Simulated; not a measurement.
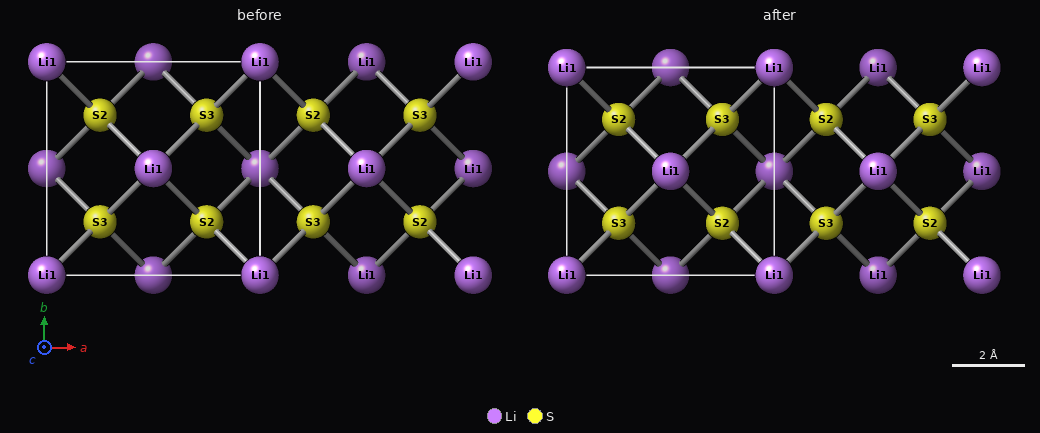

The structure of crystalline LiS₂ (built on the fluorite_225 type) before (left) and after (right) a relaxation, at one scale.

The picture is a ball-and-stick view of the conventional cell (4 times the calculation's cell), repeated 2 × 1 × 1 with one cell outlined, seen along the c axis. Lengths and directions refer to the drawn axes.

Case: fluorite type (Fm-3m, No. 225).

The calculation used DFT PBE, scalar-relativistic, plane waves, PAW.

The input:
```yaml
crystal:
  lattice:
    - [0.0, 2.9825753653, 2.9825753653]
    - [2.9825753653, 0.0, 2.9825753653]
    - [2.9825753653, 2.9825753653, 0.0]
  atoms:
    - { symbol: Li, position: [0.0, 0.0, 0.0] }
    - { symbol: S, position: [0.25, 0.25, 0.25] }
    - { symbol: S, position: [0.75, 0.75, 0.75] }
basis:
  ecutwfc: 420
kpoints:
  mp_grid: { grid: [14, 14, 14] }
hamiltonian:
  xc: pbe
scf:
  occupations: { method: gaussian, width: 0.1 }
output:
  forces: true
  stress: true
  eigenvalues: true
relax:
  adjacent_minimum: "off"
  f_tol: 0.01
  max_steps: 80
  cell: { stress_tol: 0.05 }
```

Run as
```bash
dft run input.yaml --threads 1 --pin off --max-ram 2560MiB --backend cpu --events-out ev --progress --plain --runs-dir out
```

### Summarise the run.

The atoms keep their places relative to the cell (all moves are under 0.005 Å). The drawn cell changes as follows: a = b = c 5.965 → 5.807 Å (−2.7 %); the volume changes by −7.8 %. Among the contacts that change: Li1–S2 2.583 → 2.514 Å. The space group stays Fm-3m (No. 225). Over 1 accepted move (2 points after the start) the energy falls by 17.3 meV per atom. All forces vanish by symmetry, so only the cell relaxes. The pressure goes from −3.74 to −0.02 GPa. The SCF was repeated once at an unchanged geometry on a basis and grid sized afresh for the cell, which shifted the energy by less than 0.05 meV per atom at most.

The PBE cell relaxation behind this (3 atoms in its input) needed 15 s of wall time on one thread of Intel Xeon Platinum 8259CL (Skylake/Cascade Lake), with a peak memory of 0.4 GiB. The host was shared, so the time is rough. The program was a development build.
